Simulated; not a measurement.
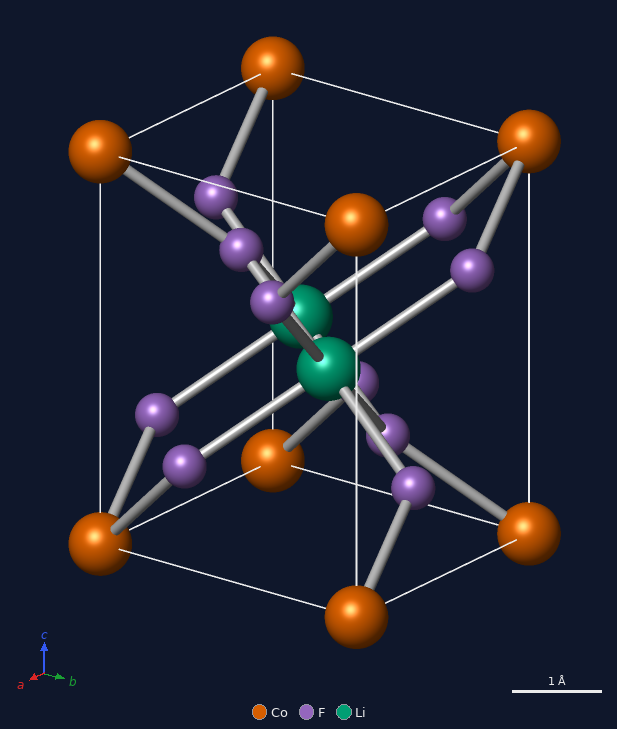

The crystal in a ball-and-stick representation, seen slightly off an axis. The edges of the simulation cell are marked.

```xyz
9
Lattice="2.4504 4.2442 0.0000 -2.4504 4.2442 0.0000 0.0000 0.0000 4.5590" Properties=species:S:1:pos:R:3 pbc="T T T"
Co    0.0000    0.0000    0.0000
F    -0.8380    4.2442    1.1808
F     1.6442    5.6406    1.1808
F    -0.8062    7.0921    1.1808
F    -1.6442    2.8479    3.3782
F     0.8380    4.2442    3.3782
F    -1.6442    5.6406    3.3782
Li   -0.0002    2.8296    2.2795
Li    0.0002    5.6588    2.2795
```

Results below were computed with an electronic-structure code, DFT, PAW plane waves, r2SCAN; the settings were 500 eV cutoff, Brillouin-zone sampling on a 5×5×4 mesh, Fermi-Dirac smearing of 0.1 eV, collinear spins. The state is ferromagnetic. The pressure of the cell is -12 GPa.

Q: Predict the Bader charges.

A: Li +0.92 e; Co +2.07 e; F -0.65 e.

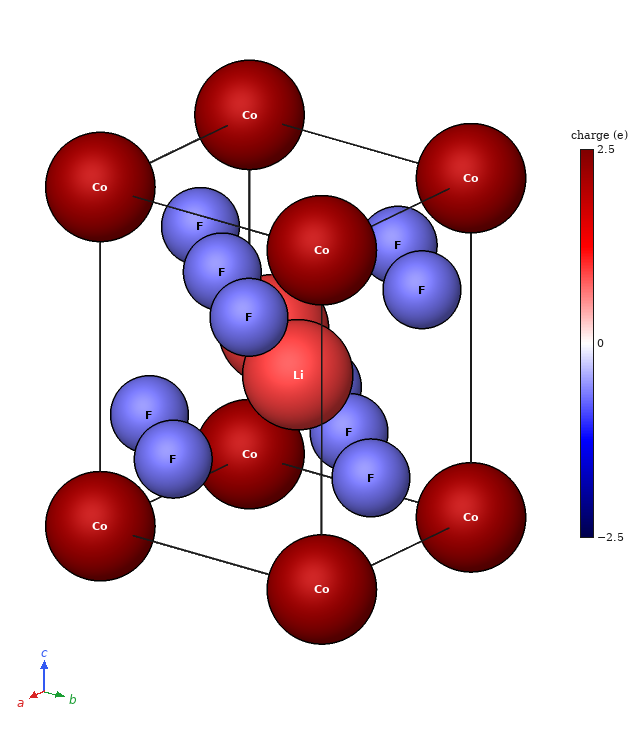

The atoms coloured by those charges.

About the cell: it is a generated cell, made by putting these elements into a known structure type (the compound may or may not exist in this form), and it is unrelaxed. A calculation with the program used it as input.

At this level of theory the cell isn't at rest (stretched, at -12 GPa), so its distances can differ from those at equilibrium, the more so the softer the solid, and its magnetic state may change on relaxation.

Timing: the run behind this (9 atoms in its input) needed 42 s (wall time) on 2 threads (processor not recorded). The program was a development build.
